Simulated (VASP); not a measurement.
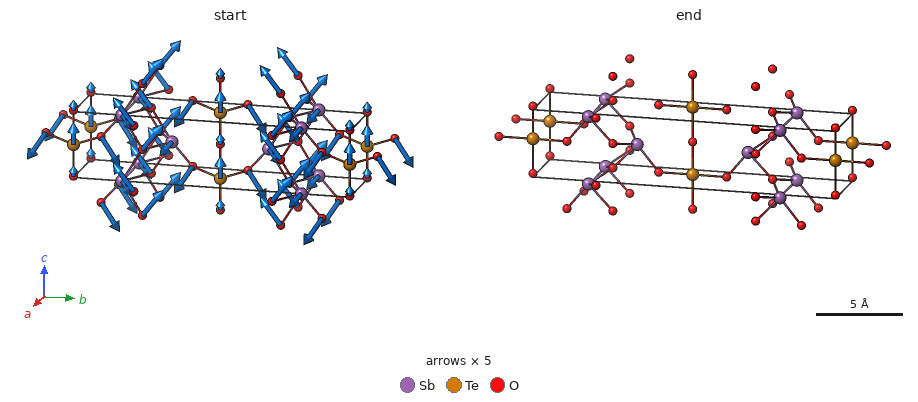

The structure of solid Sb2TeO5 (a generated structure, set up in Imm2) before (left) and after (right) a relaxation, at one scale. The blue arrows give the displacements (the part carried along by the change of the cell is left out), 5 times their true length.

Style: ball-and-stick. Shown: the conventional cell (2 times the calculation's cell), slightly off an axis. Lengths and directions refer to the drawn axes.

The run lets cell and atoms move.

All numbers below come from Kohn-Sham DFT of a periodic cell, PBE, VASP PAW PBE potentials, recommended (VASP).

Input file:
```
ALGO = Fast
EDIFF = 1E-4
EDIFFG = -0.08
ENCUT = 520
GGA = PE
IBRION = 2
ISIF = 3
ISMEAR = 0
LASPH = T
LCHARG = F
LREAL = F
LWAVE = F
NELM = 60
NSW = 24
PREC = Normal
SIGMA = 0.15
```

Launched with:
```bash
cat potpaw_PBE.64/Sb/POTCAR potpaw_PBE.64/Te/POTCAR potpaw_PBE.64/O/POTCAR > POTCAR
mpirun -np 1 vasp_std > vasp.out
```

Summarise the run.

Answer. The run was cut off at its time limit before the relaxation converged, so the last structure is only a point on the way. Over 21 geometry steps the energy falls by 4.579 eV per cell of the calculation. Largest force component: 4.7 eV/Å at the start, 0.31 eV/Å at the end. The pressure goes from 20.72 to 0.88 GPa. The largest moves relative to the cell, 0.42 Å, are those of O atoms. Largest moves by element: O 0.42 Å, Te 0.28 Å, Sb 0.24 Å. The drawn cell changes as follows: a 4.000 → 3.889 Å (−2.8 %), b 16.700 → 18.283 Å (+9.5 %), c 4.000 → 4.089 Å (+2.2 %); the volume changes by +8.8 %. Among the contacts that change: O–Sb 2.360 → 2.953 Å, O–Te 1.775 → 2.056 Å, O–Sb 2.360 → 2.123 Å, O–Te 1.920 → 2.107 Å. Among the angles between lasting bonds that change: O–Te–O 140.5° → 179.6°, Sb–O–Te 151.6° → 129.0°, O–Te–O 109.8° → 89.8°. The space group stays Imm2 (No. 44).

Timing: the PBE cell relaxation behind this (8 atoms in its input) was stopped at its time limit after 71 min of wall time on one MPI rank of AMD EPYC 7R43 (Zen 3). The host was shared with other jobs.
